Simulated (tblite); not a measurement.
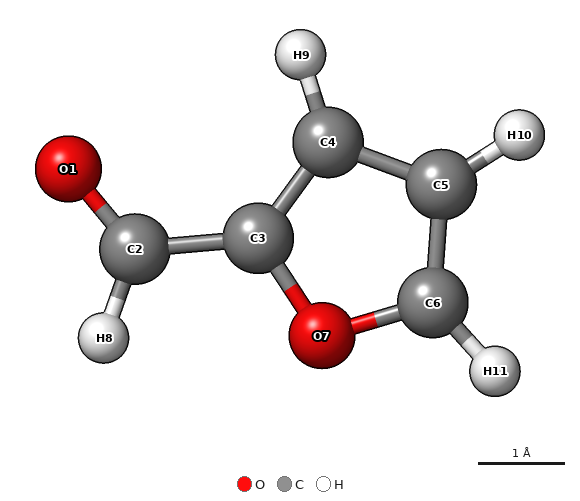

Starting structure of C$_{5}$H$_{4}$O$_{2}$. Style: ball-and-stick. Shown face on.

These are results of tblite 0.8.0, GFN2-xTB geometry optimisation, gas phase, not measurements.

```xyz
11

O    -2.7288    0.9598    0.3142
C    -2.0543   -0.0295    0.0973
C    -0.6052   -0.0477    0.0285
C     0.3204    0.9719    0.1357
C     1.5885    0.3588   -0.0219
C     1.3455   -0.9772   -0.2460
O     0.0176   -1.2299   -0.2161
H    -2.5241   -1.0124   -0.0289
H     0.1071    2.0036    0.3350
H     2.5542    0.8386    0.0024
H     1.9844   -1.8334   -0.4261
```

Question: What does the optimiser find from here?

Answer: The energy falls by 0.70 kcal/mol in 11 geometry steps. The atom that moves furthest after the best rigid fit is H11 (0.030 Å). By element the largest moves are H 0.030 Å, C 0.018 Å, O 0.010 Å. Near-neighbour distances that change, for instance: C6–O7 1.352 → 1.331 Å, C4–C5 1.417 → 1.405 Å, O1–C2 1.217 → 1.206 Å, C2–H8 1.097 → 1.107 Å. Bond angles that change, for instance: C5–C6–H11 133.6° → 131.5°.

Final geometry:

```xyz
11

O    -2.7197    0.9626    0.3111
C    -2.0534   -0.0222    0.1071
C    -0.6091   -0.0468    0.0217
C     0.3268    0.9600    0.1428
C     1.5822    0.3526   -0.0289
C     1.3281   -0.9746   -0.2427
O     0.0208   -1.2245   -0.2145
H    -2.5106   -1.0202   -0.0343
H     0.1145    1.9922    0.3310
H     2.5409    0.8276    0.0012
H     1.9848   -1.8042   -0.4205
```
